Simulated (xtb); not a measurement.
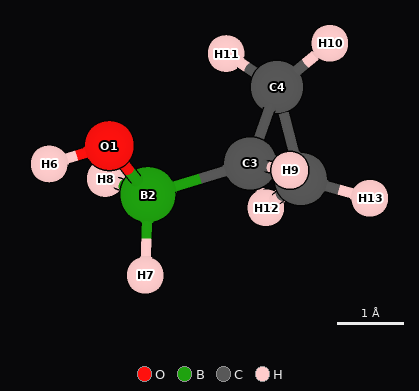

Fig. 1: The structure as given in the input (ball-and-stick view, seen at a tilt; atoms are numbered from 1 in the order of the input). Bond lengths as drawn: B–C 1.63 Å, B–H 1.24 Å, B–O 1.51 Å, C–C 1.50 Å, C–H 1.08 to 1.09 Å and H–O 0.96 Å.

**Run report: C$_{3}$H$_{8}$BO (charge −1), energy and gradient calculation**

- system: C$_{3}$H$_{8}$BO, charge −1, multiplicity 3, SMILES O[BH2-]C1CC1
- method: GFN2-xTB (xtb 6.7.1)

The geometry is that of the parent species in another charge or spin state. The geometry comes from this level: GFN2-xTB.

Input (mol.xyz)
```
13

O     -1.53456     1.78917     0.29519
B     -0.61349     0.75029     0.89660
C      0.40972     0.25627    -0.27191
C      0.11132    -0.90605    -1.17256
C      1.19900    -1.01381    -0.14804
H     -2.13515     2.04233     0.99495
H      0.03511     1.25210     1.83025
H     -1.26758    -0.20258     1.34044
H      0.95025     1.06289    -0.76667
H      0.39890    -0.87409    -2.22074
H     -0.80113    -1.46083    -0.99892
H      1.01871    -1.63956     0.71676
H      2.22890    -1.05614    -0.49534
```

Command:
```bash
xtb mol.xyz --grad -c -1 -u 2 --gfn2 > xtb.out
```

What the program printed
```
* xtb version 6.7.1
   ID    Z sym.   atoms
    1    8 O      1
    2    5 B      2
    3    6 C      3-5
    4    1 H      6-13

           -------------------------------------------------
          |                Calculation Setup                |
           -------------------------------------------------

          program call               : xtb mol.xyz --grad -c -1 -u 2 --gfn2
          coordinate file            : mol.xyz
          omp threads                :                     1

           -------------------------------------------------
          |                 G F N 2 - x T B                 |
           -------------------------------------------------

      * Hamiltonian:
        H0-scaling (s, p, d)           1.850000    2.230000    2.230000
        zeta-weighting                 0.500000
      * Dispersion:
        s8                             2.700000
        a1                             0.520000
        a2                             5.000000
        s9                             5.000000
      * Repulsion:
        kExp                           1.500000    1.000000
        rExp                           1.000000
      * Coulomb:
        alpha                          2.000000
        third order                    shell-resolved
        anisotropic                    true
        a3                             3.000000
        a5                             4.000000
        cn-shift                       1.200000
        cn-exp                         4.000000
        max-rad                        5.000000

          ...................................................
          :                      SETUP                      :
          :.................................................:
          :  # basis functions                  28          :
          :  # atomic orbitals                  28          :
          :  # shells                           18          :
          :  # electrons                        30          :
          :  max. iterations                   250          :
          :  Hamiltonian                  GFN2-xTB          :
          :  restarted?                      false          :
          :  GBSA solvation                  false          :
          :  PC potential                    false          :
          :  electronic temp.          300.0000000     K    :
          :  accuracy                    1.0000000          :
          :  -> integral cutoff          0.2500000E+02      :
          :  -> integral neglect         0.1000000E-07      :
          :  -> SCF convergence          0.1000000E-05 Eh   :
          :  -> wf. convergence          0.1000000E-03 e    :
          :  Broyden damping             0.4000000          :
          :  net charge                         -1          :
          :  unpaired electrons                  2          :
          ...................................................

 iter      E             dE          RMSdq      gap      omega  full diag
   1    -15.5364736 -0.155365E+02  0.656E+00    3.42       0.0  T
   2    -15.7308892 -0.194416E+00  0.490E+00    2.72       1.0  T
   3    -15.7767745 -0.458853E-01  0.247E+00    3.55       1.0  T
   4    -15.7642809  0.124936E-01  0.227E+00    2.36       1.0  T
   5    -15.8320405 -0.677596E-01  0.904E-01    2.98       1.0  T
   6    -15.8331096 -0.106913E-02  0.714E-01    3.04       1.0  T
   7    -15.8326922  0.417478E-03  0.509E-01    3.04       1.0  T
   8    -15.8335018 -0.809664E-03  0.104E-01    3.09       1.0  T
   9    -15.8335571 -0.553034E-04  0.633E-02    3.09       1.0  T
  10    -15.8335587 -0.160541E-05  0.284E-02    3.08       1.0  T
  11    -15.8335602 -0.146404E-05  0.221E-02    3.09       1.3  T
  12    -15.8335629 -0.267328E-05  0.807E-03    3.09       3.4  T
  13    -15.8335631 -0.261064E-06  0.122E-03    3.09      22.8  T
  14    -15.8335631 -0.120166E-07  0.629E-04    3.09      44.1  T
  15    -15.8335631 -0.225545E-08  0.259E-04    3.09     107.0  T

   *** convergence criteria satisfied after 15 iterations ***

         #    Occupation            Energy/Eh            Energy/eV
      -------------------------------------------------------------
         1        2.0000           -0.4583025             -12.4710
       ...           ...                  ...                  ...
        10        2.0000           -0.2467584              -6.7146
        11        2.0000           -0.2412754              -6.5654
        12        2.0000           -0.2046404              -5.5685
        13        2.0000           -0.1937891              -5.2733
        14        1.9434           -0.1803187              -4.9067
        15        1.0566           -0.1749731              -4.7613
        16        1.0000            0.1689161               4.5964 (HOMO)
        17                          0.2824200               7.6850 (LUMO)
        18                          0.3057999               8.3212
        19                          0.3320130               9.0345
        20                          0.3434978               9.3471
        21                          0.3632153               9.8836
       ...                                ...                  ...
        28                          0.5720017              15.5650
      -------------------------------------------------------------
                  HL-Gap            0.1135039 Eh            3.0886 eV
             Fermi-level            0.0240111 Eh            0.6534 eV

 transition dipole moment (au) for excitation:          15          16
     X       Y       Z
   0.5186   0.0911   0.6183  total (au/Debye):    0.812   2.064
 dE (eV)             :    9.358
 oscillator strength :  0.21382E+00

 SCC (total)                   0 d,  0 h,  0 min,  0.005 sec
 SCC setup                      ...        0 min,  0.000 sec (  1.240%)
 Dispersion                     ...        0 min,  0.000 sec (  0.855%)
 classical contributions        ...        0 min,  0.000 sec (  0.300%)
 integral evaluation            ...        0 min,  0.001 sec ( 11.600%)
 iterations                     ...        0 min,  0.003 sec ( 48.976%)
 molecular gradient             ...        0 min,  0.001 sec ( 25.625%)
 printout                       ...        0 min,  0.001 sec ( 11.268%)

         :::::::::::::::::::::::::::::::::::::::::::::::::::::
         ::                     SUMMARY                     ::
         :::::::::::::::::::::::::::::::::::::::::::::::::::::
         :: total energy             -15.655466160519 Eh    ::
         :: gradient norm              0.309010652081 Eh/a0 ::
         :: HOMO-LUMO gap              3.088597435424 eV    ::
         ::.................................................::
         :: SCC energy               -15.833555856864 Eh    ::
         :: -> isotropic ES            0.176731931331 Eh    ::
         :: -> anisotropic ES          0.012259990439 Eh    ::
         :: -> anisotropic XC          0.005169020971 Eh    ::
         :: -> dispersion             -0.008241795044 Eh    ::
         :: repulsion energy           0.178089696344 Eh    ::
         :: add. restraining           0.000000000000 Eh    ::
         :: total charge              -1.000000000000 e     ::
         :::::::::::::::::::::::::::::::::::::::::::::::::::::

           -------------------------------------------------
          |                Property Printout                |
           -------------------------------------------------

    * Orbital Energies and Occupations

         #    Occupation            Energy/Eh            Energy/eV
      -------------------------------------------------------------
         1        2.0000           -0.4583025             -12.4710
       ...           ...                  ...                  ...
         4        2.0000           -0.3501486              -9.5280
         5        2.0000           -0.3321325              -9.0378
         6        2.0000           -0.3140875              -8.5468
         7        2.0000           -0.3019814              -8.2173
         8        2.0000           -0.2733696              -7.4388
         9        2.0000           -0.2548864              -6.9358
        10        2.0000           -0.2467584              -6.7146
        11        2.0000           -0.2412754              -6.5654
        12        2.0000           -0.2046404              -5.5685
        13        2.0000           -0.1937891              -5.2733
        14        1.9434           -0.1803187              -4.9067
        15        1.0566           -0.1749731              -4.7613
        16        1.0000            0.1689161               4.5964 (HOMO)
        17                          0.2824200               7.6850 (LUMO)
        18                          0.3057999               8.3212
        19                          0.3320130               9.0345
        20                          0.3434978               9.3471
        21                          0.3632153               9.8836
        22                          0.4125673              11.2265
        23                          0.4362071              11.8698
        24                          0.4805339              13.0760
        25                          0.5192054              14.1283
        26                          0.5404306              14.7059
        27                          0.5534389              15.0598
        28                          0.5720017              15.5650
      -------------------------------------------------------------
                  HL-Gap            0.1135039 Eh            3.0886 eV
             Fermi-level            0.0240111 Eh            0.6534 eV

     #   Z          covCN         q      C6AA      α(0)
     1   8 O        1.577    -0.596    25.113     6.762
     2   5 B        3.462     0.324    16.597     6.780
     3   6 C        3.769    -0.097    22.385     6.743
     4   6 C        3.804    -0.092    22.256     6.716
     5   6 C        3.804    -0.118    22.749     6.790
     6   1 H        0.806     0.221     1.017     1.584
     7   1 H        0.898    -0.187     9.876     4.917
     8   1 H        0.902    -0.233    13.718     5.795
     9   1 H        0.925    -0.037     3.788     3.043
    10   1 H        0.925    -0.053     4.156     3.188
    11   1 H        0.925    -0.032     3.674     2.998
    12   1 H        0.925    -0.040     3.853     3.070
    13   1 H        0.925    -0.061     4.363     3.266

 Mol. C6AA /au·bohr⁶  :       1680.541271
 Mol. C8AA /au·bohr⁸  :      34616.977195
 Mol. α(0) /au        :         61.652580

Wiberg/Mayer (AO) data.
largest (>0.10) Wiberg bond orders for each atom

 ---------------------------------------------------------------------------
     #   Z sym  total        # sym  WBO       # sym  WBO       # sym  WBO
 ---------------------------------------------------------------------------
     1   8 O    1.866 --     6 H    0.920     2 B    0.843
     2   5 B    3.402 --     8 H    0.899     1 O    0.843     7 H    0.811
                             3 C    0.704
     3   6 C    3.473 --     9 H    0.969     5 C    0.855     4 C    0.830
                             2 B    0.704
     4   6 C    3.640 --    10 H    0.976    11 H    0.975     3 C    0.830
                             5 C    0.727
     5   6 C    3.630 --    13 H    0.977    12 H    0.970     3 C    0.855
                             4 C    0.727
     6   1 H    0.950 --     1 O    0.920
     7   1 H    0.928 --     2 B    0.811
     8   1 H    0.924 --     2 B    0.899
     9   1 H    0.996 --     3 C    0.969
    10   1 H    0.996 --     4 C    0.976
    11   1 H    0.997 --     4 C    0.975
    12   1 H    0.997 --     5 C    0.970
    13   1 H    0.995 --     5 C    0.977
 ---------------------------------------------------------------------------

Topologies differ in total number of bonds
Writing topology from bond orders to xtbtopo.mol

molecular dipole:
                 x           y           z       tot (Debye)
 q only:        0.257      -0.374       0.020
   full:        0.195      -0.357       0.071       1.050
molecular quadrupole (traceless):
                xx          xy          yy          xz          yz          zz
 q only:        0.452       4.027      -1.652       0.733      -1.205       1.200
  q+dip:        0.762       4.695      -2.457      -1.685      -0.551       1.695
   full:        0.872       3.807      -2.417      -1.718      -0.356       1.545

           -------------------------------------------------
          | TOTAL ENERGY              -15.655466160519 Eh   |
          | GRADIENT NORM               0.309010652081 Eh/α |
          | HOMO-LUMO GAP               3.088597435424 eV   |
           -------------------------------------------------

------------------------------------------------------------------------
------------------------------------------------------------------------
 total:
 *  cpu-time:     0 d,  0 h,  0 min,  0.012 sec
 * ratio c/w:     1.000 speedup
 SCF:
 *  cpu-time:     0 d,  0 h,  0 min,  0.005 sec
 * ratio c/w:     1.000 speedup
```

Standard error
```
normal termination of xtb
```

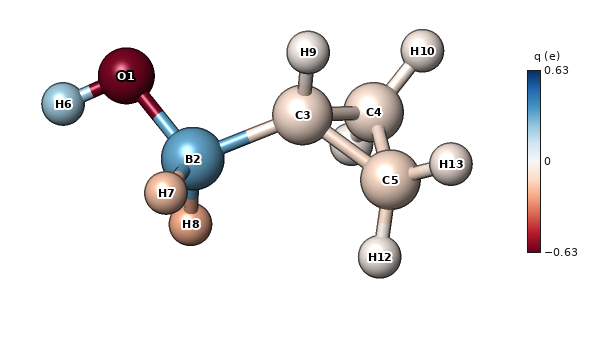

Fig. 2: Mulliken charges, as the colour of each atom (ball-and-stick view, seen at a tilt; atoms are numbered from 1 in the order of the input). By element: O −0.60, B +0.32, C −0.12 to −0.09 and H −0.23 to +0.22 e.

Results in brief

- outcome: converged
- electrons treated: 30
- total energy: −15.655466 hartree
- dispersion energy: −0.008242 hartree
- basis functions: 28
- largest force: 9.387 eV/Å
- hardware: 1 thread of Intel Xeon (Sapphire Rapids), 64 GiB of memory available, shared host
- peak memory: 0.07 GiB
